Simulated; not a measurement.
# Two runs on CH₅FO₂Si

System: CH₅FO₂Si, SMILES O[SiH2]OCF.
Method of run A: RKS PBE0-D4/def2-SVP.

Text and figures count atoms from 1; the logs count them from 0 in places.

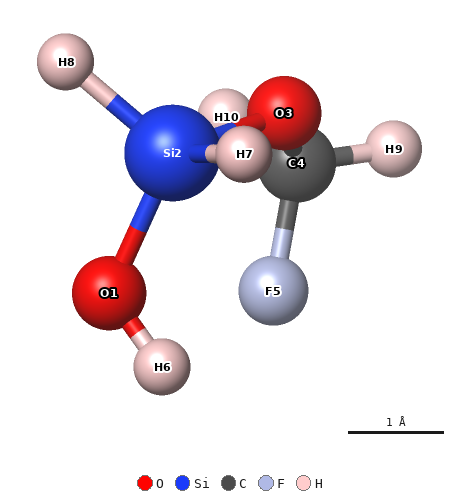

The structure as given in the input (ball-and-stick view, seen at a tilt; atoms are numbered from 1 in the order of the input). Bond lengths as drawn: C–F 1.37 Å, C–H 1.10 to 1.11 Å, C–O 1.37 Å, H–O 0.96 Å, H–Si 1.48 to 1.49 Å and O–Si 1.66 to 1.68 Å.

**The input, run A**
```yaml
crystal:
  periodic: [false, false, false]
  atoms:
    - { symbol: O, position_ang: [-1.936341, -0.178672, -0.020544] }
    - { symbol: Si, position_ang: [-0.728071, 0.956753, -0.046242] }
    - { symbol: O, position_ang: [0.722007, 0.309561, 0.491972] }
    - { symbol: C, position_ang: [1.033981, -1.02413, 0.539538] }
    - { symbol: F, position_ang: [-0.03904, -1.760284, 0.955958] }
    - { symbol: H, position_ang: [-2.251084, -0.467919, 0.84076] }
    - { symbol: H, position_ang: [-0.973625, 2.068678, 0.909286] }
    - { symbol: H, position_ang: [-0.637789, 1.413103, -1.452002] }
    - { symbol: H, position_ang: [1.861331, -1.22285, 1.247016] }
    - { symbol: H, position_ang: [1.307558, -1.355202, -0.476347] }
basis:
  gaussian: { orbitals: def2-SVP }
hamiltonian:
  xc: pbe0
  dispersion: d4
output:
  forces: true
```

Command:
```bash
dft run input.yaml --threads 1 --pin off --max-ram 2560MiB --backend cpu --events-out ev --progress --plain --runs-dir out
```

Hardware: 1 thread of Arm Neoverse V2, 112 GiB of memory available, shared host.

**Output (run A)**
```
Engine: dft, aarch64-unknown-linux-gnu
Functional definition: PBE0
  parameter a = 0.25
  parameter kappa = 0.804
  parameter beta = 0.06672455060314922
  exchange = (1 - a)*pbe_x(kappa = kappa, mu = beta*pi^2/3) + a*exact_x
  correlation = pbe_c(beta = beta)
957 factors; integrals over basis functions are off by at most 1.2e-3 eV
mean field evaluation 1: about -15782.8531 eV, gradient 5.8e1 eV
mean field evaluation 2: about -15776.4611 eV, gradient 8.2e1 eV
mean field evaluation 4: about -15788.4194 eV, gradient 2.7e0 eV
mean field evaluation 8: about -15788.6092 eV, gradient 2.9e-1 eV
mean field evaluation 16: about -15788.6094 eV, gradient 2.2e-5 eV
mean field -15788.60936167 eV, -580.2206921376 hartree, gradient 2.2e-5 eV, S^2 0.000000; 0 other end points of the search recorded, 0 dependent functions left out
the calculation of the forces begins
reference -15788.60938670 eV, -580.2206930575 hartree; 25, 25 occupied and 74, 74 virtual orbitals, 957 factors
Total energy: -15788.76079517 eV, -580.2262572161 hartree
Atom 0 at    -1.936341    -0.178672    -0.020544 Å, force    -0.128918     0.462503    -0.200620 eV/Å
Atom 1 at    -0.728071     0.956753    -0.046242 Å, force    -0.263845    -0.154568     0.274779 eV/Å
Atom 2 at     0.722007     0.309561     0.491972 Å, force     0.044711    -0.066288     0.384625 eV/Å
Atom 3 at     1.033981    -1.024130     0.539538 Å, force    -0.012640     0.068007    -0.401033 eV/Å
Atom 4 at    -0.039040    -1.760284     0.955958 Å, force     0.156048    -0.225542     0.193311 eV/Å
Atom 5 at    -2.251084    -0.467919     0.840760 Å, force     0.130648    -0.102063    -0.023611 eV/Å
Atom 6 at    -0.973625     2.068678     0.909286 Å, force    -0.032530     0.109914    -0.073837 eV/Å
Atom 7 at    -0.637789     1.413103    -1.452002 Å, force     0.071322    -0.017349    -0.070437 eV/Å
Atom 8 at     1.861331    -1.222850     1.247016 Å, force    -0.039311     0.284720    -0.060894 eV/Å
Atom 9 at     1.307558    -1.355202    -0.476347 Å, force     0.074515    -0.359335    -0.022282 eV/Å
Dipole moment:     0.116171    -0.000178     0.120195 e Å
```

For run B the input was changed thus:
```diff
-    - { symbol: C, position_ang: [1.033981, -1.02413, 0.539538] }
-    - { symbol: F, position_ang: [-0.03904, -1.760284, 0.955958] }
+    - { symbol: C, position_ang: [1.386223, -0.746411, -0.075533] }
+    - { symbol: F, position_ang: [0.610122, -1.870818, -0.06674] }
-    - { symbol: H, position_ang: [1.861331, -1.22285, 1.247016] }
-    - { symbol: H, position_ang: [1.307558, -1.355202, -0.476347] }
+    - { symbol: H, position_ang: [2.31515, -0.985845, 0.476091] }
+    - { symbol: H, position_ang: [1.615189, -0.492101, -1.124045] }
```

Predict how the results change.

With the same method and basis, run B lies 2.1 kcal/mol lower. The largest force goes from 0.520 to 0.475 eV/Å.

**Output (run B)**
```
Engine: dft, aarch64-unknown-linux-gnu
Functional definition: PBE0
  parameter a = 0.25
  parameter kappa = 0.804
  parameter beta = 0.06672455060314922
  exchange = (1 - a)*pbe_x(kappa = kappa, mu = beta*pi^2/3) + a*exact_x
  correlation = pbe_c(beta = beta)
955 factors; integrals over basis functions are off by at most 1.4e-3 eV
mean field evaluation 1: about -15782.9561 eV, gradient 5.7e1 eV
mean field evaluation 2: about -15776.3341 eV, gradient 8.3e1 eV
mean field evaluation 4: about -15788.5218 eV, gradient 2.7e0 eV
mean field evaluation 8: about -15788.7019 eV, gradient 2.7e-1 eV
mean field evaluation 16: about -15788.7020 eV, gradient 2.7e-5 eV
mean field -15788.70204817 eV, -580.2240983037 hartree, gradient 2.7e-5 eV, S^2 0.000000; 0 other end points of the search recorded, 0 dependent functions left out
the calculation of the forces begins
reference -15788.70207214 eV, -580.2240991845 hartree; 25, 25 occupied and 74, 74 virtual orbitals, 955 factors
Total energy: -15788.85073552 eV, -580.2295624629 hartree
Atom 0 at    -1.936341    -0.178672    -0.020544 Å, force    -0.024572     0.301461    -0.075035 eV/Å
Atom 1 at    -0.728071     0.956753    -0.046242 Å, force    -0.202825    -0.296884     0.309790 eV/Å
Atom 2 at     0.722007     0.309561     0.491972 Å, force     0.143347    -0.030540     0.298203 eV/Å
Atom 3 at     1.386223    -0.746411    -0.075533 Å, force    -0.175555     0.067500    -0.238067 eV/Å
Atom 4 at     0.610122    -1.870818    -0.066740 Å, force     0.063682     0.012521    -0.024955 eV/Å
Atom 5 at    -2.251084    -0.467919     0.840760 Å, force     0.060741    -0.049116    -0.007692 eV/Å
Atom 6 at    -0.973625     2.068678     0.909286 Å, force     0.013473     0.022781    -0.029130 eV/Å
Atom 7 at    -0.637789     1.413103    -1.452002 Å, force     0.087345    -0.044664    -0.104900 eV/Å
Atom 8 at     2.315150    -0.985845     0.476091 Å, force    -0.144638     0.268839     0.086496 eV/Å
Atom 9 at     1.615189    -0.492101    -1.124045 Å, force     0.179002    -0.251897    -0.214711 eV/Å
Dipole moment:     0.100739     0.154909     0.120311 e Å
```

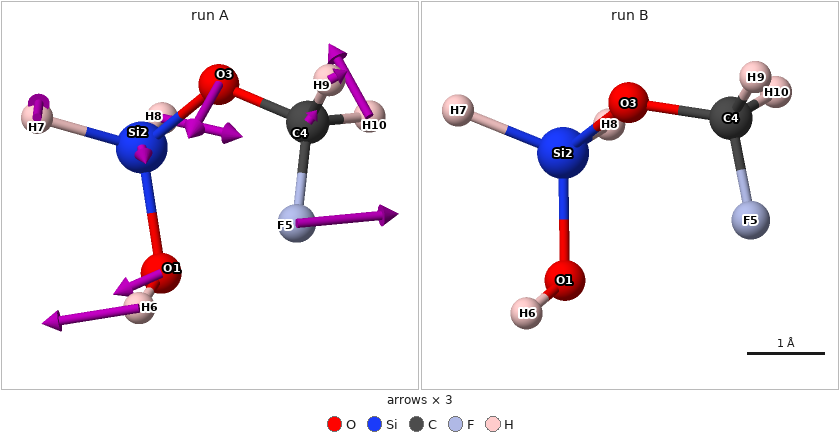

The two input geometries at one scale (ball-and-stick view, seen at a tilt). The pink arrows on the first give the shifts of the atoms after the best rigid fit, magnified 3 times. The atom that moves furthest after the best rigid fit is F5 (0.47 Å). Largest moves by element: F 0.47 Å, H 0.43 Å, O 0.39 Å, Si 0.10 Å, C 0.07 Å.

**The two runs side by side**

```tsv
quantity	run A	run B
outcome	converged	converged
total energy (hartree)	−580.226257	−580.229562
largest force (eV/Å)	0.520	0.475
basis functions	99	99
wall time (shared host)	4 s	4 s
```
